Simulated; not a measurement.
H3NSi2

```xyz
6

N    -0.9630    0.2363   -0.6912
Si    0.4833    0.3877    0.1983
Si    2.2014    0.1169    1.4150
H    -1.8855    0.3672   -0.2860
H    -0.9951   -0.0236   -1.6731
H     1.1589   -1.0844    1.0370
```

Computed with an electronic-structure code, RKS B3LYP-D4/def2-SVP.

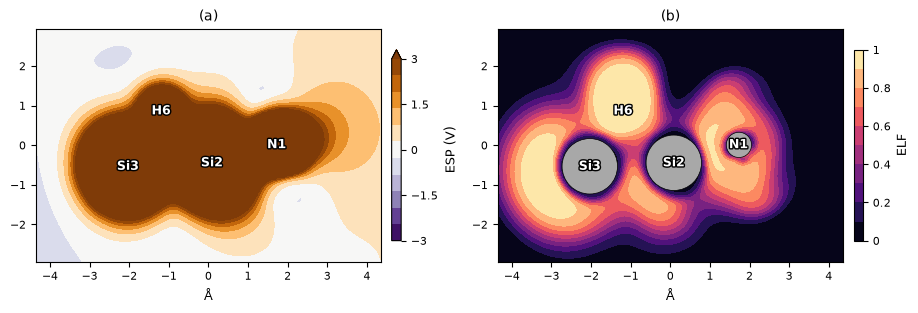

Figure 1. (a) molecular electrostatic potential; (b) ELF on the plane of atoms N1, Si2 and Si3. Grey discs cover the atomic cores in the ELF map.

Describe what can be read from this map.

Atoms in the plane: N, Si and H. Si–N (1.70 Å): the ELF peaks at about 0.90 between the atoms; a shared but strongly polarised pair. Si–Si (2.12 Å): the ELF peaks at about 0.65 between the atoms. Si–H (1.63 Å): the ELF climbs to about 1 towards the hydrogen, as it does in any bond to H. The ELF also peaks beside Si3 and N1, away from the bonds: lone-pair regions. In this plane, outside the dense part of the molecule, the potential is most negative (−0.4 V) near Si3.

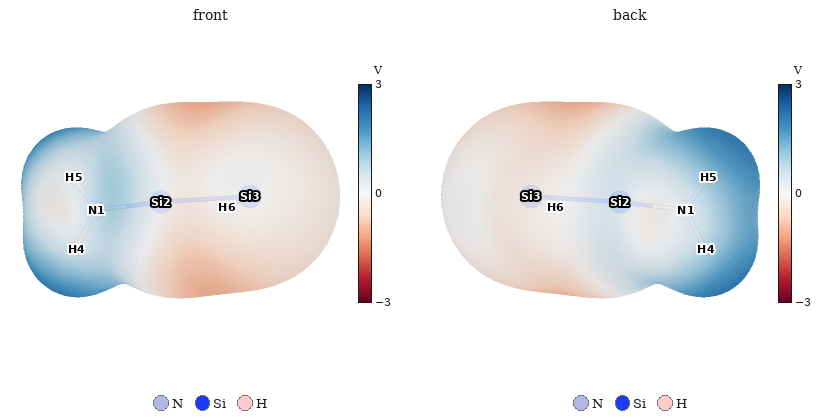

Figure 2. The molecular electrostatic potential painted on the density surface at 0.002 e/bohr³, seen from the front and from behind; red is negative and blue positive.

Where is the surface potential most negative and most positive?

The most negative region (about −1.0 V, or −23 kcal/mol for a unit charge) lies over Si2 and Si3, the most positive (about +2.1 V, or +48 kcal/mol for a unit charge) over H4 and H5.

Cost: the B3LYP-D4/def2-SVP relaxation behind this (6 atoms in its input) took 60 s of wall time on one thread (processor not recorded). Launch command: `dft run input.yaml --threads 1 --pin off --max-ram 2048MiB --backend cpu --events-out ev --progress --plain --runs-dir out`. The program was a development build.
